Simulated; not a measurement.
# Geometry relaxation, with input and output: Si (part 1 of 2)

- system: Si (slab, 7 atoms in the cell)
- method: DFT, r2SCAN, PAW with the program's default frozen-core files, scalar-relativistic, no spin polarisation

It belongs to a series of runs on one base structure; here: atoms relaxed, PAW files. Figures and captions count atoms from 1; the log counts them from 0 in places.

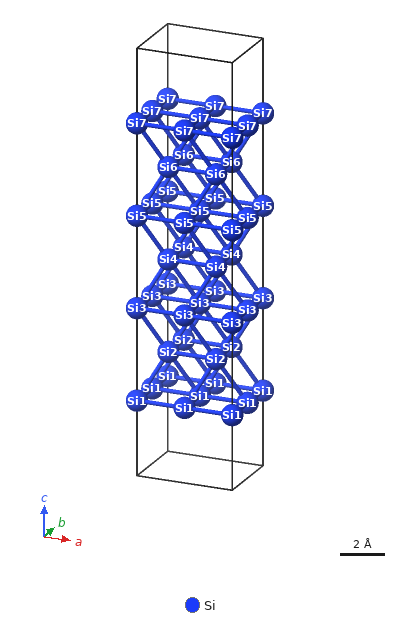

**Figure 1.** The starting structure (ball-and-stick view of the 2 × 2 repeat of the cell, with the vacuum cut short, seen slightly off an axis; atoms are numbered from 1 in the order of the input). An atom can appear more than once, as a periodic image. Near neighbours in the periodic cell (some may lie outside the picture): Si has 6 Si at 2.64 Å; Si has 8 Si at 2.64 Å.

Input file:
```yaml
crystal:
  lattice:
    - [2.6378013512, 0.0, 0.0]
    - [-0.8792671171, 2.4869429638, 0.0]
    - [0.0, 0.0, 28.9225]
  atoms:
    - { symbol: Si, position: [0.0, 0.0, 0.276600662] }
    - { symbol: Si, position: [0.5, 0.5, 0.351067108] }
    - { symbol: Si, position: [0.0, 0.0, 0.425533554] }
    - { symbol: Si, position: [0.5, 0.5, 0.5] }
    - { symbol: Si, position: [0.0, 0.0, 0.574466446] }
    - { symbol: Si, position: [0.5, 0.5, 0.648932892] }
    - { symbol: Si, position: [0.0, 0.0, 0.723399338] }
kpoints:
  mp_grid: { grid: [13, 13, 1] }
scf:
  occupations: { method: fermi_dirac, width: 0.05 }
hamiltonian:
  xc: r2scan
  pseudopotentials: { kind: paw }
output:
  forces: true
  stress: true
  eigenvalues: true
relax:
  f_tol: 0.01
  max_steps: 40
efield:
  axis: 3
  amplitude: 0
  dipole_correction: true
```

Machine: 3 threads of Arm Neoverse N1, 16 GiB of memory available, shared host.

Launch command:
```bash
dft run input.yaml --threads 3 --pin off --max-ram 8192MiB --backend cpu --events-out ev --progress --plain --runs-dir out
```

Log:
```
Warning: output.stress: scf.convergence.dr2_threshold = 1e-7 eV (the SCF's general default) is looser than the 7e-10 eV advised for a printed stress (1e-10 eV for each atom of the cell: 7). What an SCF threshold leaves in a stress goes as its square root, and in the free energy as the threshold itself, and one threshold admits the most on a small cell: of the crystals measured, under no hybrid functional and no lock of the moments, on runs that ended without the residual-converged pass, on stresses that held no estimate of that error, the worst erred by over 100 MPa in a component at 1e-7 eV an atom and by under 5 at 1e-10. Every solve of this run answers to scf.convergence.dr2_threshold, and the tensor of one is reported: a single SCF on the reported geometry and on this run's grids (its basis.xc_grid and basis.ecutrho_ratio typed), with scf.convergence.dr2_threshold at 7e-10 eV or tighter, prints it and tightens no other solve. Else set scf.convergence.dr2_threshold to 7e-10 eV or tighter. The threshold is an SCF's pass mark: one that does not reach it within its budget of iterations ends unconverged, or closes short of it on a stop that the run arms, and scf.convergence.dr2_threshold's page says what that costs each kind of run
Engine: dft, aarch64-unknown-linux-gnu
Pseudopotentials: kind: paw
Pseudopotential: Si, paw, valence charge 4, recommended cutoff 500 eV (meta_gga), Si.paw
Functional definition: r2SCAN
  parameter k0 = 0.174
  parameter k1 = 0.065
  parameter a1 = 4.9479
  exchange = r2scan_x(k0 = k0, k1 = k1, a1 = a1)
  correlation = r2scan_c
Crystal: 7 atoms, lattice volume = 189.733 Å³
Basis set: ecut = 500 eV, 4819 PW (Γ), exchange–correlation on 80×80×864 points (64 copies of the dense FFT grid, shifted against one another)
Bands: 21, of which v1, the nominal top of the filled ones, is band 14 counted from 1 (13 counted from 0)
Symmetry: 4 space group operations
k-points: 49 of 169
Non-local potential: Si, projectors of the file, l = 0: 2, l = 1: 2, l = 2: 2
PAW form: soft (Blöchl's): semilocal exchange-correlation on the pseudo side does not see the compensation charge
PAW frozen core: Si, regenerated for the run's functional (the file was generated under x = pbe(κ = 0.804, μ = 0.2195149727645171), c = pbe(β = 0.06672455060314922))
PAW one-centre angular grid: Si, 302 points (default); XC on 160 Gauss nodes
Initial density: superposition of atomic densities (neutral atoms: chi_scale 0, normalization atom), corrected by the library's trained network
Initial wavefunctions: pseudopotential atomic-orbital guess
Functional: x = r2scan, c = r2scan; τ floored in thin density (d = 2e-4 eV/Å³)
SCF iter   1: F=—  HF=-4467.922092 eV  |F-HF|=—  |Δ(HF+E_count)|=         —  Δρ=5.43e-3  dr2=1.24e0  dr2_τ=2.83e-2  ethr=1.77e-3  p=0.000 e·Å  D=6.58e-14 V/Å  ΔV_dip=-0.00 eV  dr2_dipole=3.63e-8  V_vac-E_F(+/−)=4.75/4.75 eV  ⟨swp⟩=10.0  Hψ=7827  notcnv=0  defer=4
efield: sawtooth ramp at fractional position 0.9500 (placed from the atoms, in the widest stretch of the axis that holds none; the zero of the levels goes with the place), width 0.1000; the density the first Hamiltonian is built on has a dipole p = 0.000 e·Å; the dipole correction subtracts the counter field D = 6.58e-14 V/Å, which shifts the + side's vacuum level by -0.00 eV against the − side's; the planar-averaged density in the ramp window peaks in size at 1.9e-5 e/Å³
preconditioner: auto → LDOS  [metal: Δε(μ)=0.019 eV  Ē_g=8.599 eV  σ=0.050 eV  W_gap=0.09  n_scr=18 (ndim 8)  ℏωp=14.3 eV  f_vac=0.404  D(μ)=2.75/eV (n_scr^D=14)  β→1.0]
SCF iter   2: F=—  HF=-4467.928242 eV  |F-HF|=—  |Δ(HF+E_count)|=   6.15e-3  Δρ=1.50e-3  dr2=4.76e-2  dr2_τ=4.99e-4  ethr=1.77e-3  p=-0.000 e·Å  D=-6.45e-6 V/Å  ΔV_dip=0.00 eV  dr2_dipole=1.09e-7  V_vac-E_F(+/−)=4.25/4.25 eV  ⟨swp⟩=2.1  Hψ=1606  notcnv=0  defer=53
SCF iter   3: F=—  HF=-4467.928244 eV  |F-HF|=—  |Δ(HF+E_count)|=   1.82e-6  Δρ=5.16e-4  dr2=3.91e-3  dr2_τ=8.23e-6  ethr=1.70e-4  p=-0.000 e·Å  D=-1.20e-6 V/Å  ΔV_dip=0.00 eV  dr2_dipole=1.20e-9  V_vac-E_F(+/−)=4.42/4.42 eV  ⟨swp⟩=2.6  Hψ=1618  notcnv=0  defer=64
SCF iter   4: F=—  HF=-4467.928108 eV  |F-HF|=—  |Δ(HF+E_count)|=   1.36e-4  Δρ=1.72e-4  dr2=1.15e-4  dr2_τ=9.81e-7  ethr=1.40e-5  p=0.000 e·Å  D=1.01e-6 V/Å  ΔV_dip=-0.00 eV  dr2_dipole=7.74e-10  V_vac-E_F(+/−)=4.36/4.36 eV  ⟨swp⟩=2.6  Hψ=1634  notcnv=0  defer=64
SCF iter   5: F=—  HF=-4467.928140 eV  |F-HF|=—  |Δ(HF+E_count)|=   3.20e-5  Δρ=5.38e-5  dr2=1.15e-5  dr2_τ=6.49e-8  ethr=4.11e-7  p=-0.000 e·Å  D=-4.58e-7 V/Å  ΔV_dip=0.00 eV  dr2_dipole=2.76e-12  V_vac-E_F(+/−)=4.36/4.36 eV  ⟨swp⟩=2.8  Hψ=2029  notcnv=0  defer=64
SCF iter   6: F=-4467.928144 eV  HF=-4467.928144 eV  |F-HF|=4.43e-8  |Δ(HF+E_count)|=   4.30e-6  Δρ=1.57e-5  dr2=8.00e-7  dr2_τ=5.32e-9  ethr=8.93e-9  p=-0.000 e·Å  D=-1.55e-7 V/Å  ΔV_dip=0.00 eV  dr2_dipole=7.06e-12  V_vac-E_F(+/−)=4.36/4.36 eV  ⟨swp⟩=12.8  Hψ=6824  notcnv=0
the search or the solves at the SCF's close seem to have found levels that the self-consistency loop had missed (the run counts 1). By its estimate they hold under 1e-12 electrons; where the run keeps them, the occupations were computed again with them
SCF 1 converged in 6 iterations: F = -4467.928144 eV  dr2 = 8.00e-7
  greatest PAW one-centre occupation: 0.692 electrons in one spin orbital (limit 2), on the Si atom at site 6 (counted from 0), in its partial waves of l = 0
relax step   1: F+E_penalty+E_count = -4467.92814398 eV  Δ(F+E_penalty+E_count) = +0.000e0 eV  max|allowed force component| = 3.662e-1 eV/Å  Δτ_max = 0.0000 Å  (6 SCF iters, dr2 threshold 2.50e-6 eV, accepted)
Initial density: handed on by an earlier stage of this run
Initial wavefunctions: those handed on with the density
iter 1 solved again at ethr=1.96e-4 eV; its pass at ethr=3.10e-3 eV (dr2=5.48e-2 eV) is discarded
SCF iter   1: F=—  HF=-4467.954524 eV  |F-HF|=—  |Δ(HF+E_count)|=         —  Δρ=1.53e-3  dr2=5.62e-2  dr2_τ=7.57e-4  ethr=1.96e-4  p=-0.000 e·Å  D=-1.55e-7 V/Å  ΔV_dip=0.00 eV  dr2_dipole=5.59e-11  V_vac-E_F(+/−)=4.35/4.35 eV  ⟨swp⟩=2.1  Hψ=4452  notcnv=0  defer=62
efield: sawtooth ramp at fractional position 0.9500 (handed on by an earlier solve), width 0.1000; the density the first Hamiltonian is built on has a dipole p = -0.000 e·Å; the dipole correction subtracts the counter field D = -1.55e-7 V/Å, which shifts the + side's vacuum level by +0.00 eV against the − side's; the planar-averaged density in the ramp window peaks in size at 5.4e-7 e/Å³
preconditioner: auto → LDOS  [metal: Δε(μ)=0.009 eV  Ē_g=8.562 eV  σ=0.050 eV  W_gap=0.04  n_scr=18 (ndim 8)  ℏωp=14.3 eV  f_vac=0.405  D(μ)=2.88/eV (n_scr^D=14)  β→1.0]
SCF iter   2: F=—  HF=-4467.953672 eV  |F-HF|=—  |Δ(HF+E_count)|=   8.52e-4  Δρ=6.71e-4  dr2=3.26e-3  dr2_τ=3.30e-5  ethr=1.96e-4  p=0.000 e·Å  D=1.49e-6 V/Å  ΔV_dip=-0.00 eV  dr2_dipole=1.22e-10  V_vac-E_F(+/−)=4.36/4.36 eV  ⟨swp⟩=2.4  Hψ=1564  notcnv=0  defer=62
SCF iter   3: F=—  HF=-4467.953551 eV  |F-HF|=—  |Δ(HF+E_count)|=   1.21e-4  Δρ=4.62e-4  dr2=1.76e-3  dr2_τ=9.48e-6  ethr=1.16e-5  p=-0.000 e·Å  D=-6.21e-7 V/Å  ΔV_dip=0.00 eV  dr2_dipole=7.98e-11  V_vac-E_F(+/−)=4.39/4.39 eV  ⟨swp⟩=2.7  Hψ=1946  notcnv=0  defer=62
SCF iter   4: F=—  HF=-4467.953179 eV  |F-HF|=—  |Δ(HF+E_count)|=   3.72e-4  Δρ=5.01e-5  dr2=1.68e-5  dr2_τ=9.13e-8  ethr=6.27e-6  p=0.000 e·Å  D=3.76e-8 V/Å  ΔV_dip=-0.00 eV  dr2_dipole=1.69e-12  V_vac-E_F(+/−)=4.37/4.37 eV  ⟨swp⟩=2.2  Hψ=1522  notcnv=0  defer=62
SCF iter   5: F=-4467.953178 eV  HF=-4467.953180 eV  |F-HF|=1.29e-6  |Δ(HF+E_count)|=   2.41e-7  Δρ=1.19e-5  dr2=1.70e-6  dr2_τ=2.27e-9  ethr=2.99e-8  p=-0.000 e·Å  D=-2.85e-8 V/Å  ΔV_dip=0.00 eV  dr2_dipole=5.08e-13  V_vac-E_F(+/−)=4.37/4.37 eV  ⟨swp⟩=14.2  Hψ=7279  notcnv=0
SCF 2 converged in 5 iterations: F = -4467.953178 eV  dr2 = 1.70e-6
relax step   2: F+E_penalty+E_count = -4467.95317826 eV  Δ(F+E_penalty+E_count) = -2.503e-2 eV  max|allowed force component| = 1.912e-1 eV/Å  Δτ_max = 0.0509 Å  (5 SCF iters, dr2 threshold 8.38e-6 eV, accepted)
iter 1 solved again at ethr=3.33e-4 eV; its pass at ethr=3.10e-3 eV (dr2=9.32e-2 eV) is discarded
SCF iter   1: F=—  HF=-4467.954268 eV  |F-HF|=—  |Δ(HF+E_count)|=         —  Δρ=2.85e-3  dr2=1.07e-1  dr2_τ=2.09e-3  ethr=3.33e-4  p=-0.000 e·Å  D=-2.85e-8 V/Å  ΔV_dip=0.00 eV  dr2_dipole=1.69e-11  V_vac-E_F(+/−)=4.35/4.35 eV  ⟨swp⟩=2.1  Hψ=5623  notcnv=0  defer=58
efield: sawtooth ramp at fractional position 0.9500 (handed on by an earlier solve), width 0.1000; the density the first Hamiltonian is built on has a dipole p = -0.000 e·Å; the dipole correction subtracts the counter field D = -2.85e-8 V/Å, which shifts the + side's vacuum level by +0.00 eV against the − side's; the planar-averaged density in the ramp window peaks in size at 5.7e-7 e/Å³
eigensolver tolerance schedule calibrated: the retry pair's looser diagonalisation under-reported the residual by θ = 0.13 (0.14/decade); ethr = c·dr2/N_el runs at the constant in force after the calibration composes with the one it found (an armed cap, an earlier calibration), c = 5.3e-2
preconditioner: auto → LDOS  [metal: Δε(μ)=0.014 eV  Ē_g=8.542 eV  σ=0.050 eV  W_gap=0.07  n_scr=18 (ndim 8)  ℏωp=14.3 eV  f_vac=0.400  D(μ)=2.67/eV (n_scr^D=14)  β→1.0]
SCF iter   2: F=—  HF=-4467.962935 eV  |F-HF|=—  |Δ(HF+E_count)|=   8.67e-3  Δρ=6.76e-4  dr2=8.24e-3  dr2_τ=3.81e-5  ethr=2.04e-4  p=0.000 e·Å  D=2.57e-7 V/Å  ΔV_dip=-0.00 eV  dr2_dipole=1.99e-12  V_vac-E_F(+/−)=4.35/4.35 eV  ⟨swp⟩=3.4  Hψ=1842  notcnv=0  defer=58
SCF iter   3: F=—  HF=-4467.963047 eV  |F-HF|=—  |Δ(HF+E_count)|=   1.12e-4  Δρ=5.81e-4  dr2=2.61e-3  dr2_τ=1.36e-5  ethr=1.56e-5  p=0.000 e·Å  D=2.44e-7 V/Å  ΔV_dip=-0.00 eV  dr2_dipole=2.42e-13  V_vac-E_F(+/−)=4.37/4.37 eV  ⟨swp⟩=2.3  Hψ=1748  notcnv=0  defer=58
SCF iter   4: F=—  HF=-4467.962537 eV  |F-HF|=—  |Δ(HF+E_count)|=   5.10e-4  Δρ=6.57e-5  dr2=2.29e-5  dr2_τ=2.60e-7  ethr=4.95e-6  p=-0.000 e·Å  D=-9.56e-8 V/Å  ΔV_dip=0.00 eV  dr2_dipole=2.65e-11  V_vac-E_F(+/−)=4.35/4.35 eV  ⟨swp⟩=2.9  Hψ=2029  notcnv=0  defer=60
SCF iter   5: F=-4467.962537 eV  HF=-4467.962538 eV  |F-HF|=5.39e-8  |Δ(HF+E_count)|=   3.06e-7  Δρ=1.28e-5  dr2=7.05e-7  dr2_τ=2.75e-9  ethr=4.33e-9  p=0.000 e·Å  D=4.67e-8 V/Å  ΔV_dip=-0.00 eV  dr2_dipole=1.08e-13  V_vac-E_F(+/−)=4.35/4.35 eV  ⟨swp⟩=13.6  Hψ=7370  notcnv=0
SCF 3 converged in 5 iterations: F = -4467.962537 eV  dr2 = 7.05e-7
  greatest PAW one-centre occupation: 0.692 electrons in one spin orbital (limit 2), on the Si atom at site 0 (counted from 0), in its partial waves of l = 0
relax step   3: F+E_penalty+E_count = -4467.96253749 eV  Δ(F+E_penalty+E_count) = -9.359e-3 eV  max|allowed force component| = 2.804e-2 eV/Å  Δτ_max = 0.0976 Å  (5 SCF iters, dr2 threshold 2.29e-6 eV, accepted)
SCF iter   1: F=—  HF=-4467.961098 eV  |F-HF|=—  |Δ(HF+E_count)|=         —  Δρ=1.18e-3  dr2=1.68e-2  dr2_τ=3.34e-4  ethr=7.31e-4  p=0.000 e·Å  D=4.67e-8 V/Å  ΔV_dip=-0.00 eV  dr2_dipole=7.46e-11  V_vac-E_F(+/−)=4.37/4.37 eV  ⟨swp⟩=3.3  Hψ=2946  notcnv=0  defer=60
efield: sawtooth ramp at fractional position 0.9500 (handed on by an earlier solve), width 0.1000; the density the first Hamiltonian is built on has a dipole p = 0.000 e·Å; the dipole correction subtracts the counter field D = 4.67e-8 V/Å, which shifts the + side's vacuum level by -0.00 eV against the − side's; the planar-averaged density in the ramp window peaks in size at 5.4e-7 e/Å³
preconditioner: auto → LDOS  [metal: Δε(μ)=0.011 eV  Ē_g=8.554 eV  σ=0.050 eV  W_gap=0.05  n_scr=18 (ndim 8)  ℏωp=14.3 eV  f_vac=0.403  D(μ)=2.72/eV (n_scr^D=14)  β→1.0]
SCF iter   2: F=—  HF=-4467.962888 eV  |F-HF|=—  |Δ(HF+E_count)|=   1.79e-3  Δρ=1.82e-4  dr2=5.71e-4  dr2_τ=3.27e-6  ethr=6.00e-5  p=-0.000 e·Å  D=-1.18e-6 V/Å  ΔV_dip=0.00 eV  dr2_dipole=1.00e-10  V_vac-E_F(+/−)=4.34/4.34 eV  ⟨swp⟩=2.3  Hψ=2057  notcnv=0  defer=60
SCF iter   3: F=—  HF=-4467.962908 eV  |F-HF|=—  |Δ(HF+E_count)|=   1.97e-5  Δρ=1.37e-4  dr2=1.41e-4  dr2_τ=7.58e-7  ethr=2.04e-6  p=0.000 e·Å  D=1.62e-7 V/Å  ΔV_dip=-0.00 eV  dr2_dipole=5.86e-12  V_vac-E_F(+/−)=4.37/4.37 eV  ⟨swp⟩=2.1  Hψ=1710  notcnv=0  defer=60
SCF iter   4: F=—  HF=-4467.962885 eV  |F-HF|=—  |Δ(HF+E_count)|=   2.32e-5  Δρ=2.68e-5  dr2=6.99e-6  dr2_τ=3.28e-8  ethr=5.04e-7  p=-0.000 e·Å  D=-1.36e-7 V/Å  ΔV_dip=0.00 eV  dr2_dipole=2.05e-13  V_vac-E_F(+/−)=4.36/4.36 eV  ⟨swp⟩=2.4  Hψ=1771  notcnv=0  defer=60
SCF iter   5: F=—  HF=-4467.962903 eV  |F-HF|=—  |Δ(HF+E_count)|=   1.78e-5  Δρ=5.45e-6  dr2=1.36e-7  dr2_τ=8.29e-10  ethr=2.50e-8  p=-0.000 e·Å  D=-5.85e-8 V/Å  ΔV_dip=0.00 eV  dr2_dipole=1.60e-13  V_vac-E_F(+/−)=4.36/4.36 eV  ⟨swp⟩=2.5  Hψ=1738  notcnv=0  defer=60
SCF iter   6: F=-4467.962903 eV  HF=-4467.962903 eV  |F-HF|=3.40e-10  |Δ(HF+E_count)|=   1.03e-7  Δρ=1.13e-6  dr2=5.92e-9  dr2_τ=4.21e-11  ethr=3.57e-10  p=0.000 e·Å  D=3.78e-8 V/Å  ΔV_dip=-0.00 eV  dr2_dipole=5.69e-13  V_vac-E_F(+/−)=4.36/4.36 eV  ⟨swp⟩=11.7  Hψ=6551  notcnv=0
SCF 4 converged in 6 iterations: F = -4467.962903 eV  dr2 = 5.92e-9
relax step   4: F+E_penalty+E_count = -4467.96290285 eV  Δ(F+E_penalty+E_count) = -3.654e-4 eV  max|allowed force component| = 2.063e-2 eV/Å  Δτ_max = 0.0360 Å  (6 SCF iters, accepted)
```

Timing: the run behind this (7 atoms in its input) needed 2.3 min of wall time on 3 threads of Arm Neoverse N1. The machine was shared with other jobs. The program was a development build.
